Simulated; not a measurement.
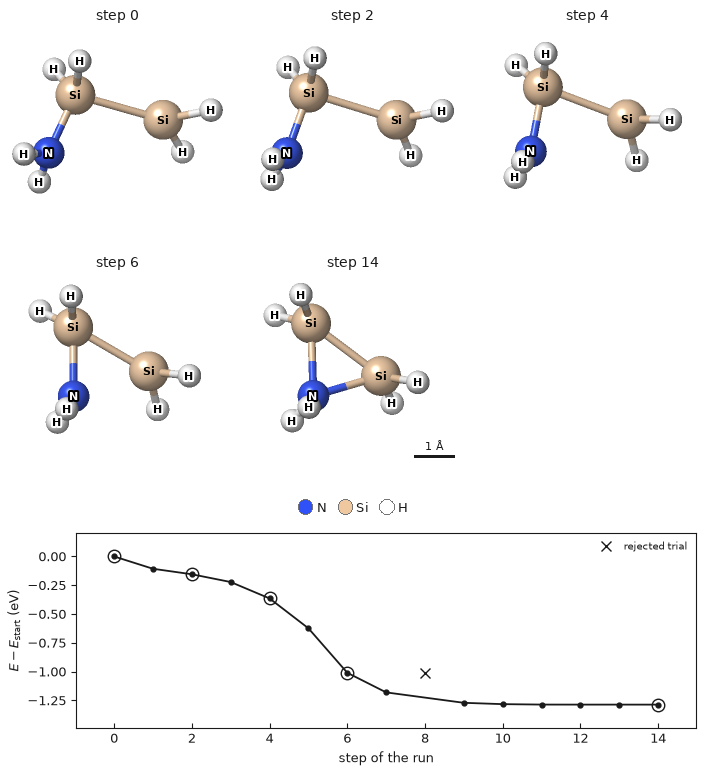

Frames of a relaxation of Si2NH6 (charge +1), marked on the history of the run. The picture is a ball-and-stick view, seen at a tilt.

The calculation used an electronic-structure code, RKS PBE0-D4/def2-TZVP.

The input:
```yaml
crystal:
  periodic: [false, false, false]
  atoms:
    - {symbol: N, position_ang: [-1.048060, 0.660870, -0.980130]}
    - {symbol: Si, position_ang: [0.540140, 0.615000, -0.353970]}
    - {symbol: Si, position_ang: [0.411290, -1.177020, 1.235260]}
    - {symbol: H, position_ang: [-1.406180, -0.042230, -1.609170]}
    - {symbol: H, position_ang: [-1.492610, 1.544520, -1.179710]}
    - {symbol: H, position_ang: [0.746000, 1.833090, 0.428270]}
    - {symbol: H, position_ang: [1.643520, 0.260860, -1.257150]}
    - {symbol: H, position_ang: [0.261410, -2.623820, 1.018610]}
    - {symbol: H, position_ang: [0.344490, -1.071280, 2.698000]}
basis:
  gaussian: {orbitals: def2-TZVP}
total_charge: 1
hamiltonian: {xc: pbe0, dispersion: d4}
relax: {f_tol: 0.005, max_steps: 200}
```

Run as
```bash
dft run in.yaml --threads 2 --pin off --events-out ev --progress --plain --max-ram 4352MiB
```

Question: What happens along the run?

Answer: The atom that moves furthest after the best rigid fit is H5 (1.29 Å). Largest moves by element: H 1.29 Å, N 0.81 Å, Si 0.55 Å. Some distances before and after: N1–Si3 3.227 → 1.891 Å, N1–Si2 1.708 → 1.891 Å, Si2–Si3 2.399 → 2.241 Å, Si2–H6 1.462 → 1.473 Å. Bond angles that change, for instance: N1–Si2–Si3 102.3° → 53.7°, H8–Si3–H9 102.3° → 118.4°, Si3–Si2–H6 106.0° → 120.7°. Groups turn about N1–Si2 by about 35°. Over 13 accepted moves (14 points after the start) the energy falls by 1.286 eV. Largest force component: 0.56 eV/Å at the start, 0.0038 eV/Å at the end. The line search rejected the trial step at point 8 of the run. Cost: 36 s on 2 threads of Arm Neoverse V2, on a shared host. From step 0 to 2: H5 moves most (0.39 Å), energy −0.155 eV. From step 2 to 4: H5 moves most (0.39 Å), energy −0.210 eV. From step 4 to 6: H9 moves most (0.40 Å), energy −0.645 eV. From step 6 to 14: H9 moves most (0.25 Å), energy −0.276 eV.
